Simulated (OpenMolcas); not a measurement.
# Single-point calculation of CH$_{6}$O$_{2}$Si (charge +1) (part 1 of 4)

The run: single-point calculation of CH$_{6}$O$_{2}$Si, charge +1, multiplicity 2. Method and program: NEVPT2/ANO-XS-VDZ, DKH2 (OpenMolcas 26.06).

The geometry is that of the parent species in another charge or spin state. The geometry comes from this level: PBE0-D4/def2-TZVP.

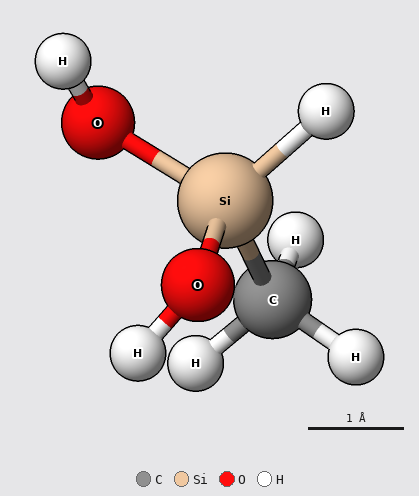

*The input geometry (ball-and-stick view, seen at a tilt).*

Bond lengths as drawn: C–H 1.09 Å, C–Si 1.85 Å, H–O 0.96 Å, H–Si 1.48 Å and O–Si 1.65 Å.

Input file:
```
&GATEWAY
  Coord
  10
  angstrom
  C       -1.293000       0.347800      -0.146400
  Si       0.517500       0.180000       0.206800
  O        0.650400      -1.156000       1.160800
  O        1.425000       0.058500      -1.161600
  H       -1.681100      -0.549800      -0.635600
  H       -1.853400       0.489100       0.780800
  H       -1.484400       1.203800      -0.797400
  H        1.088600       1.369900       0.884700
  H        1.521500      -1.366900       1.499800
  H        1.192100      -0.627600      -1.788900
  Basis = ANO-XS-VDZ
  Group = NoSym
  RICD

&SEWARD
  Relativistic = R02E00

&RASSCF
  FileOrb = $CurrDir/step2.RasOrb
  Spin = 2
  Nactel = 1 0 0
  Inactive = 20
  Ras2 = 2
  OrbListing = NoCore

&CASPT2
  SC-NEVPT2
```

Machine: 1 thread of Intel Xeon @ 2.50GHz (Skylake/Cascade Lake), 160 GiB of memory available, shared host.

Command:
```bash
export MOLCAS_MEM=1860
pymolcas step4.input > step4.log
```

Log:
```
--- Start Module: gateway ---

                                              &GATEWAY

                       available to each process: 1.9 GB of memory, 1 thread

++    Symmetry information:
      ---------------------

                    Character Table for C1

                             E
                    a        1  x, y, xy, Rz, z, xz, Ry, yz, Rx, I
--

++    Basis set information:
      ----------------------

      Basis set label: C.ANO-XS...3S2P.

      Electronic valence basis set:
      ------------------
      Associated Effective Charge   6.000000 au
      Associated Actual Charge      6.000000 au
      Nuclear Model: Finite nucleus - Gaussian distribution
        Gaussian exponent, Xi/bohr**(-2):  6.80775E+08

      Shell  nPrim  nBasis  Cartesian Spherical Contaminant
         s       8       3        X
         p       4       2        X

      Basis set label: SI.ANO-XS...4S3P.

      Electronic valence basis set:
      ------------------
      Associated Effective Charge  14.000000 au
      Associated Actual Charge     14.000000 au
      Nuclear Model: Finite nucleus - Gaussian distribution
        Gaussian exponent, Xi/bohr**(-2):  4.34677E+08

      Shell  nPrim  nBasis  Cartesian Spherical Contaminant
         s      11       4        X
         p       7       3        X

      Basis set label: O.ANO-XS...3S2P.

      Electronic valence basis set:
      ------------------
      Associated Effective Charge   8.000000 au
      Associated Actual Charge      8.000000 au
      Nuclear Model: Finite nucleus - Gaussian distribution
        Gaussian exponent, Xi/bohr**(-2):  5.86314E+08

      Shell  nPrim  nBasis  Cartesian Spherical Contaminant
         s       8       3        X
         p       4       2        X

      Basis set label: H.ANO-XS...2S.

      Electronic valence basis set:
      ------------------
      Associated Effective Charge   1.000000 au
      Associated Actual Charge      1.000000 au
      Nuclear Model: Finite nucleus - Gaussian distribution
        Gaussian exponent, Xi/bohr**(-2):  2.12482E+09

      Shell  nPrim  nBasis  Cartesian Spherical Contaminant
         s       4       2        X
--

++    Molecular structure info:
      -------------------------

                    ************************************************
                    **** Cartesian Coordinates / bohr, angstrom ****
                    ************************************************

     Center  Label                x              y              z                     x              y              z
        1      C1              -2.443416       0.657247      -0.276656             -1.293000       0.347800      -0.146400
        2      SI2              0.977933       0.340151       0.390795              0.517500       0.180000       0.206800
        3      O3               1.229078      -2.184523       2.193594              0.650400      -1.156000       1.160800
        4      O4               2.692860       0.110549      -2.195106              1.425000       0.058500      -1.161600
        5      H5              -3.176819      -1.038971      -1.201110             -1.681100      -0.549800      -0.635600
        6      H6              -3.502418       0.924265       1.475498             -1.853400       0.489100       0.780800
        7      H7              -2.805109       2.274852      -1.506868             -1.484400       1.203800      -0.797400
        8      H8               2.057156       2.588736       1.671841              1.088600       1.369900       0.884700
        9      H9               2.875218      -2.583067       2.834211              1.521500      -1.366900       1.499800
       10      H10              2.252743      -1.185992      -3.380531              1.192100      -0.627600      -1.788900

                    ***************************************
                    *    InterNuclear Distances / bohr    *
                    ***************************************

               1 C1            2 SI2           3 O3            4 O4            5 H5            6 H6
    1 C1       0.000000
    2 SI2      3.500239        0.000000
    3 O3       5.259753        3.112416        0.000000
    4 O4       5.510050        3.111362        5.164368        0.000000
    5 H5       2.066313        4.658122        5.678752        6.063213        0.000000
    6 H6       2.064662        4.646646        5.706775        7.246857        3.335348        0.000000
    7 H7       2.064193        4.653559        7.060745        5.948575        3.348594        3.347362
    8 H8       5.270905        2.803914        4.872571        4.636680        6.986315        5.806710
    9 H9       6.961680        4.256192        1.810802        5.708139        7.436074        7.404170
   10 H10      5.923299        4.263467        5.754635        1.811065        5.852489        7.820235

               7 H7            8 H8            9 H9           10 H10
    7 H7       0.000000
    8 H8       5.817588        0.000000
    9 H9       8.643522        5.363569        0.000000
   10 H10      6.408582        6.309777        6.400181        0.000000

                    *******************************************
                    *    InterNuclear Distances / angstrom    *
                    *******************************************

               1 C1            2 SI2           3 O3            4 O4            5 H5            6 H6
    1 C1       0.000000
    2 SI2      1.852247        0.000000
    3 O3       2.783341        1.647020        0.000000
    4 O4       2.915793        1.646462        2.732866        0.000000
    5 H5       1.093446        2.464972        3.005066        3.208514        0.000000
    6 H6       1.092572        2.458899        3.019895        3.834872        1.764990        0.000000
    7 H7       1.092324        2.462557        3.736385        3.147850        1.772000        1.771348
    8 H8       2.789243        1.483767        2.578453        2.453626        3.696999        3.072779
    9 H9       3.683963        2.252280        0.958235        3.020617        3.935001        3.918118
   10 H10      3.134475        2.256130        3.045222        0.958374        3.097004        4.138290

               7 H7            8 H8            9 H9           10 H10
    7 H7       0.000000
    8 H8       3.078535        0.000000
    9 H9       4.573955        2.838278        0.000000
   10 H10      3.391276        3.338990        3.386830        0.000000

                    **************************************
                    *    Valence Bond Angles / degree    *
                    **************************************
                          Atom centers                 Phi
                      5 H5       1 C1       6 H6       107.69
                      5 H5       1 C1       7 H7       108.33
                      6 H6       1 C1       7 H7       108.33
--

            Nuclear Potential Energy            183.96437167 au

--- Stop Module: gateway /rc=_RC_ALL_IS_WELL_ ---

--- Start Module: seward ---

                                              &SEWARD

                       available to each process: 1.9 GB of memory, 1 thread

               SEWARD will generate:
                  Multipole Moment integrals up to order  2
                  Kinetic Energy integrals
                  Nuclear Attraction integrals (finite nuclei - Gaussian type)
                  One-Electron Hamiltonian integrals
                  Velocity integrals
                  Relativistic Douglas-Kroll-Hess integrals:
                    - Parametrization         : EXP
                    - DKH order of Hamiltonian: 2
                    - DKH order of Properties : 0
                         - multipole moment operators
                         - electric potential operators
                         - contact operators
                  Orbital angular momentum around (  0.7493  -0.1895   0.0959 )
                  Velocity quadrupole around (  0.7493  -0.1895   0.0959 )
                  RI decomposed two-electron repulsion integrals stored Cholesky style
                   - acCD auxiliary basis
                   - CD Threshold:   1.00E-04

                   Integrals are discarded if absolute value <: 1.00E-14
                   Integral cutoff threshold is set to       <: 1.00E-16

            Nuclear Potential Energy            183.96437167 au

      Basis set specifications :
      Symmetry species         a
      Basis functions           52

--- Stop Module: seward /rc=_RC_ALL_IS_WELL_ ---

--- Start Module: rasscf ---

                                              &RASSCF

                       available to each process: 1.9 GB of memory, 1 thread

      Header of the ONEINT file:
      --------------------------

      OrdInt status: non-squared

      Cartesian coordinates in angstrom:
      -----------------------------------------------------
      No.  Label        X            Y            Z
      -----------------------------------------------------
       1   C1        -1.29300000   0.34780000  -0.14640000
       2   SI2        0.51750000   0.18000000   0.20680000
       3   O3         0.65040000  -1.15600000   1.16080000
       4   O4         1.42500000   0.05850000  -1.16160000
       5   H5        -1.68110000  -0.54980000  -0.63560000
       6   H6        -1.85340000   0.48910000   0.78080000
       7   H7        -1.48440000   1.20380000  -0.79740000
       8   H8         1.08860000   1.36990000   0.88470000
       9   H9         1.52150000  -1.36690000   1.49980000
      10   H10        1.19210000  -0.62760000  -1.78890000
      -----------------------------------------------------
      Nuclear repulsion energy =  183.96437167

++    Wave function specifications:
      -----------------------------

      Number of closed shell electrons          40
      Number of electrons in active shells       1
      Max number of holes in RAS1 space          0
      Max nr of electrons in RAS3 space          0
      Number of inactive orbitals               20
      Number of active orbitals                  2
      Number of secondary orbitals              30
      Spin quantum number                      0.5
      State symmetry                             1
--

++    Orbital specifications:
      -----------------------

      Symmetry species                           1
                                                 a
      Frozen orbitals                            0
      Inactive orbitals                         20
      Active orbitals                            2
      RAS1 orbitals                              0
      RAS2 orbitals                              2
      RAS3 orbitals                              0
      Secondary orbitals                        30
      Deleted orbitals                           0
      Number of basis functions                 52
--

++    CI expansion specifications:
      ----------------------------

      Number of CSFs                             2
      Number of determinants                     2
      Number of root(s) required                 1
      Root chosen for geometry opt.              1
      CI root used                               1

      highest root included in the CI            1
      max. size of the explicit Hamiltonian      2
--

++    Optimization specifications:
      ----------------------------

      RASSCF algorithm: LK RI/DF
      Maximum number of macro iterations       200
      Maximum number of SX iterations          100
      Threshold for RASSCF energy            1.000E-08
      Threshold for max MO rotation          1.000E-01
      Threshold for max BLB element          1.000E-04
      Level shift parameter                  5.000E-01
      Make Quasi-Newton update
--

      The MO-coefficients are taken from the file:
      step2.RasOrb
      Title: RASSCF average (pseudo-natural) orbitals

      Total molecular charge    1.00

      ************************************************************************************************************************
      *                                            Wave function control section                                             *
      ************************************************************************************************************************

                                         RASSCF iterations: Energy and convergence statistics
                                         ----------------------------------------------------
```

Cost: the OpenMolcas run behind this (10 atoms in its input) took 4.5 s of wall time on one thread of Intel Xeon Platinum 8259CL (Skylake/Cascade Lake). The machine was shared with other jobs, which can slow a run.
